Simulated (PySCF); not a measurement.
Input

```
{"job": {"kind": "nmr", "xc": "PBE0", "basis": "pcSseg-1"}, "charge": 0, "multiplicity": 1}
C      3.339087    -0.735088     1.151232
O      2.541669    -0.593054     0.008105
C      1.387156     0.186187     0.229801
C      0.603280     0.257427    -1.088016
C     -0.040100    -1.068727    -1.391562
C     -1.124767    -1.587001    -0.836729
C     -1.996111    -0.965615     0.215610
C     -2.493893     0.435337    -0.141973
C     -1.417917     1.510972    -0.030912
C     -0.363076     1.447769    -1.132537
H      3.691398     0.239053     1.516068
H      2.792822    -1.234153     1.962428
H      4.194363    -1.343389     0.863847
H      0.783260    -0.264260     1.030293
H      1.678198     1.201375     0.548265
H      1.357836     0.436812    -1.861666
H      0.481354    -1.658530    -2.132977
H     -1.437393    -2.570784    -1.163180
H     -2.861811    -1.611746     0.377055
H     -1.451276    -0.912524     1.163312
H     -3.310816     0.693007     0.537371
H     -2.897072     0.426483    -1.157109
H     -1.903620     2.489000    -0.092137
H     -0.939268     1.446853     0.948032
H     -0.868018     1.434231    -2.101338
H      0.233669     2.362981    -1.086620
```

Command:

```sh
OMP_NUM_THREADS=1 python probes_run.py task.json out
```

Geometry: GFN2-xTB.

The calculation used PySCF, PBE0/pcSseg-1, SCF density, gas phase, non-relativistic.

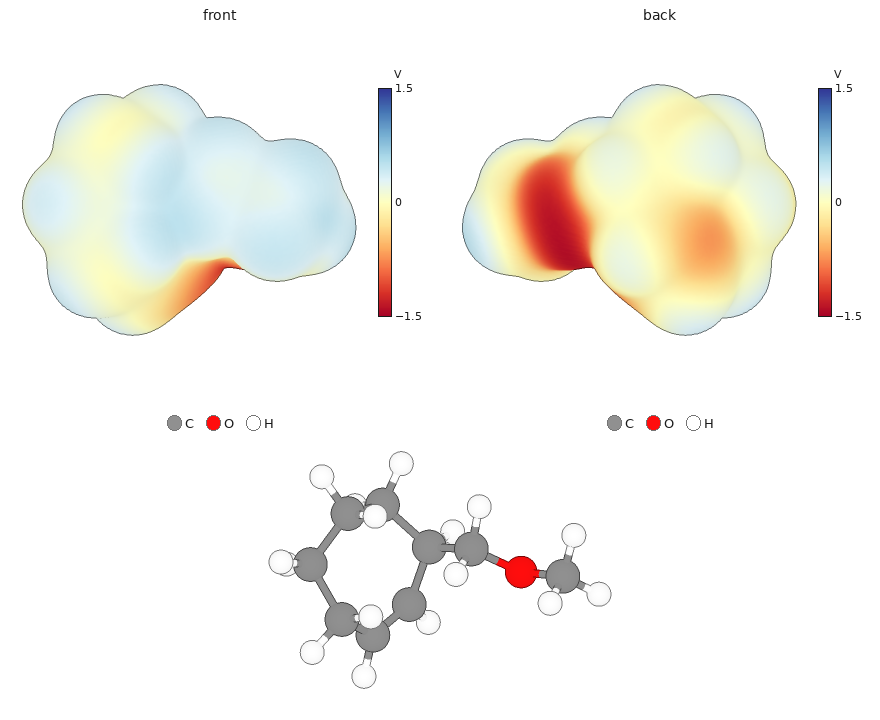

C₉H₁₆O (SMILES COC[C@H]1C=CCCCC1). The molecular electrostatic potential painted on the density surface at 0.001 e/bohr³, seen from the front and from behind; the colour scale runs from red (negative) to blue (positive). The bare structure is drawn below in the same view.

Question: Where is the surface potential most negative and most positive?

Answer: The most negative region (about −1.4 V) lies over O2, the most positive (about +0.5 V) over the C and H atoms. O2 is a likely acceptor of a hydrogen bond.

Question: How polar is the molecule by this calculation?

Answer: Its dipole moment is 1.43 D.

Run time: the PBE0/pcSseg-1 NMR shielding run behind this (26 atoms in its input) took 73 s of wall time on one thread (processor not recorded).
